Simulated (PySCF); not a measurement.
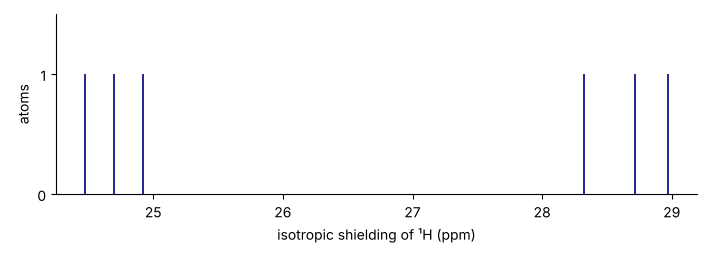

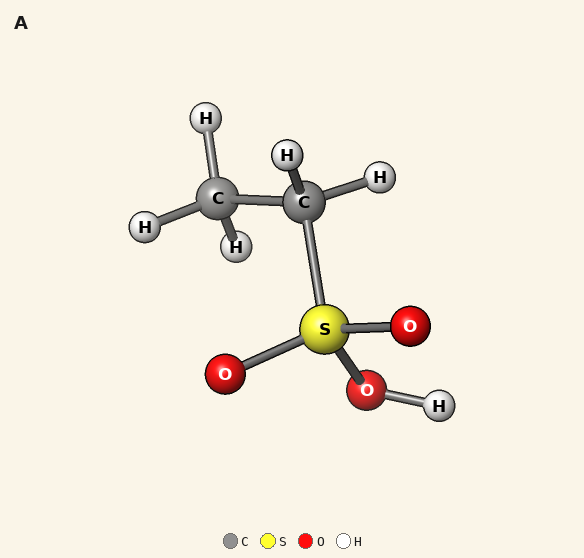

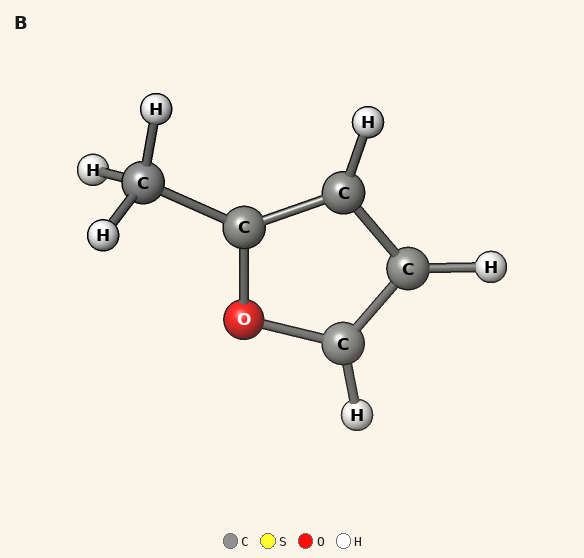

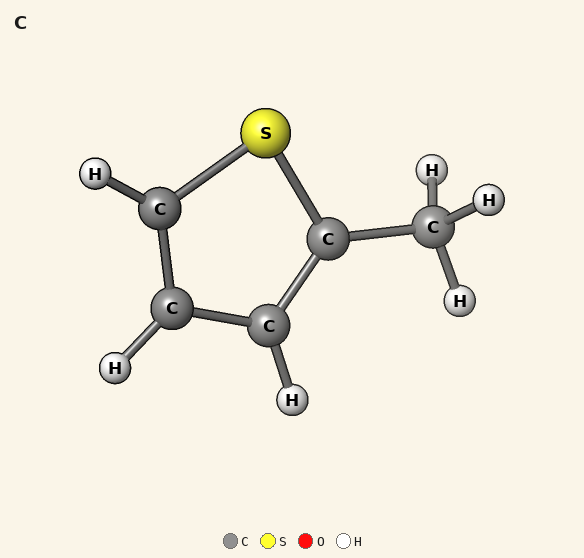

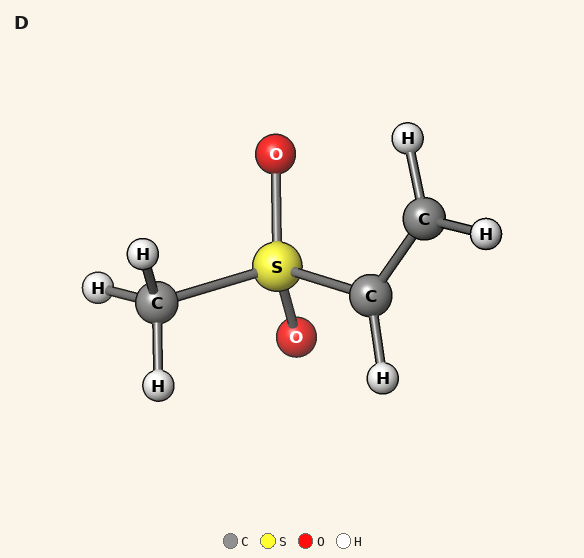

The sticks are computed shieldings of one of the molecules, for one fixed geometry (PBE0-D3(BJ)/def2-SVP) with near-equal lines merged to their mean. Low shielding means a high chemical shift. Method: GIAO PBE0/pcSseg-1 NMR shielding, non-relativistic, gas phase (PySCF 2.14.0).

Match the spectrum to a structure.

Answer. D, `C=CS(C)(=O)=O`. Its 6 H atoms give lines at 24.47, 24.70, 24.92, 28.32, 28.71, 28.97 ppm.

Cost: 4 timed runs behind this (PBE0/pcSseg-1 NMR shielding; inputs of 12 atoms) needed 8.9 to 13 s of wall time each, on one thread of Intel Xeon at 2.3 GHz (where recorded). Some hosts were shared, so the times are rough.
